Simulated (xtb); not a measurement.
# GFN0-xTB run of C5H6S (SMILES C#C/C=C\SC)

What is the electronic atomisation energy of C5H6S at GFN0-xTB? 

The calculation is run with xtb 6.7.1.

5 further runs of the same task are left out: 5 set aside as unsound or not needed.

## (1) The system as given

C5H6S has 12 atoms, charge 0, and is taken as a singlet. SMILES: `C#C/C=C\SC`. Geometry: relaxed at GFN2-xTB. This is one conformer, not always the lowest.

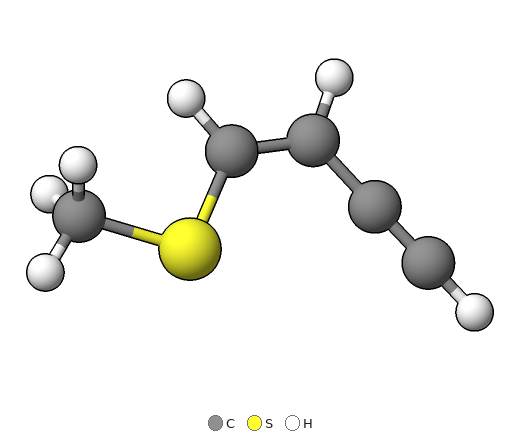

Viewed from a chosen angle; carbon grey, sulfur yellow, hydrogen white.

## (2) Energy and forces at GFN0-xTB

The input, mol.coord:

```
$coord
     -4.594982455595     -2.299928974498     -3.442948718239  c
     -2.777368279885     -2.579759619033     -2.110540622288  c
     -0.653618471986     -2.939393397810     -0.557507001287  c
      0.657643588631     -1.049346019743      0.488286333342  c
     -0.074700873706      2.151264220274      0.098379142048  s
      2.496517183243      3.539022394415      1.916012215019  c
     -6.179971345364     -2.037634988400     -4.602919305318  h
     -0.086757326382     -4.876135908417     -0.224310490993  h
      2.281749809179     -1.404444455822      1.667248667974  h
      4.296254549814      3.004777921722      1.086554727137  h
      2.257391239433      5.572008656549      1.812663093264  h
      2.377842382617      2.919570170763      3.869100856604  h
$end
```

On the command line:

```bash
$ xtb mol.coord --grad --gfn 0 | tee out.txt
```

Log:

```text
* xtb version 6.7.1
[...]
          :  # basis functions                  42          :
[...]
          :  # electrons                        32          :
[...]
 Zeroth order Hamiltonian       ...        0 min,  0.000 sec ( 11.450%)
[...]
         ::                     SUMMARY                     ::
         :::::::::::::::::::::::::::::::::::::::::::::::::::::
         :: total energy             -17.064728058850 Eh    ::
         :: gradient norm              0.021256141834 Eh/a0 ::
         :: HOMO-LUMO gap              2.981873091866 eV    ::
         ::.................................................::
         :: H0 energy                -17.365655421767 Eh    ::
         :: repulsion energy           0.324007574162 Eh    ::
         :: electrostat energy        -0.019577531720 Eh    ::
         :: -> Gsolv                   0.000000000000 Eh    ::
         ::    -> Gsasa                0.000000000000 Eh    ::
         ::    -> Gshift               0.000000000000 Eh    ::
         :: dispersion energy         -0.003502679525 Eh    ::
         :: short-range corr.          0.000000000000 Eh    ::
         :: add. restraining           0.000000000000 Eh    ::
         :: total charge              -0.000000000000 e     ::
         :::::::::::::::::::::::::::::::::::::::::::::::::::::
[...]
        16        2.0000           -0.3878844             -10.5549 (HOMO)
        17                         -0.2783026              -7.5730 (LUMO)
[...]
     #   Z          covCN         q      C6AA      α(0)
     1   6 c        1.909    -0.286    40.519    10.268
     2   6 c        1.974     0.034    30.724     8.941
     3   6 c        2.932    -0.071    31.371     9.157
     4   6 c        2.893    -0.154    33.691     9.486
     5  16 s        1.989     0.077   135.463    19.624
     6   6 c        3.744    -0.407    32.945     8.286
     7   1 h        0.928     0.179     1.214     1.723
     8   1 h        0.925     0.099     1.790     2.092
     9   1 h        0.926     0.110     1.693     2.035
    10   1 h        0.925     0.139     1.465     1.893
    11   1 h        0.925     0.140     1.459     1.889
    12   1 h        0.925     0.139     1.469     1.895
[...]
          | TOTAL ENERGY              -17.064728058850 Eh   |
          | GRADIENT NORM               0.021256141834 Eh/α |
          | HOMO-LUMO GAP               2.981873091866 eV   |
           -------------------------------------------------
[...]
```

Standard error:

```text
normal termination of xtb
```

Wall time 0.043 s (1 thread of Intel Xeon Platinum 8488C (Sapphire Rapids), shared host).

## (3) The C atom: the energy at GFN0-xTB

The input, input.xyz:

```xyz
1

C      0.000000     0.000000     0.000000
```

Run the same way, it converges to -1.87986 Eh (log not shown).

## (4) The H atom: the energy at GFN0-xTB

The input, mol.xyz:

```xyz
1

H      0.00000000     0.00000000     0.00000000
```

Run the same way, it converges to -0.43814 Eh (log not shown).

## (5) The S atom: a single-point energy at GFN0-xTB

The input, mol.xyz:

```xyz
1

S      0.000000     0.000000     0.000000
```

Run the same way, it converges to -3.12779 Eh (log not shown).

## (6) Results

Level: GFN0-xTB.

| quantity | value |
| --- | --- |
| molecule: total energy | -17.06473 Eh |
| molecule: dipole moment | 3.76 D |
| molecule: HOMO energy | -10.55 eV |
| molecule: LUMO energy | -7.57 eV |
| molecule: HOMO–LUMO gap | 2.98 eV |
| molecule: dispersion energy | -9.20 kJ/mol |
| molecule: largest force on an atom | 0.720 eV/Å |
| molecule: mean polarisability (D4 model) | 77.3 bohr³ |
| C atom: total energy | -1.87986 Eh |
| C atom: dipole moment | 0.00 D |
| C atom: HOMO energy (partly filled) | -9.80 eV |
| C atom: LUMO energy | -9.80 eV |
| C atom: mean polarisability (D4 model) | 12.3 bohr³ |
| H atom: total energy | -0.43814 Eh |
| H atom: dipole moment | 0.00 D |
| H atom: HOMO energy (partly filled) | -11.92 eV |
| H atom: mean polarisability (D4 model) | 5.0 bohr³ |
| S atom: total energy | -3.12779 Eh |
| S atom: dipole moment | 0.00 D |
| S atom: HOMO energy (partly filled) | -11.19 eV |
| S atom: LUMO energy | -0.84 eV |
| S atom: mean polarisability (D4 model) | 19.6 bohr³ |
| electronic atomisation energy | 51.941 eV |

What this shows: The method runs without spin polarisation, so open shells lack the exchange term that lowers high spin: such energies come out too high. The largest force (molecule) is 0.72 eV/Å: the shape isn't a stationary point for this species at this level. Taking the molecule apart into free atoms costs 51.94 eV (1198 kcal/mol), before zero-point energy and without spin-orbit coupling. Tight-binding and semi-empirical models aren't fitted to free atoms, so this value can be far from the true one.
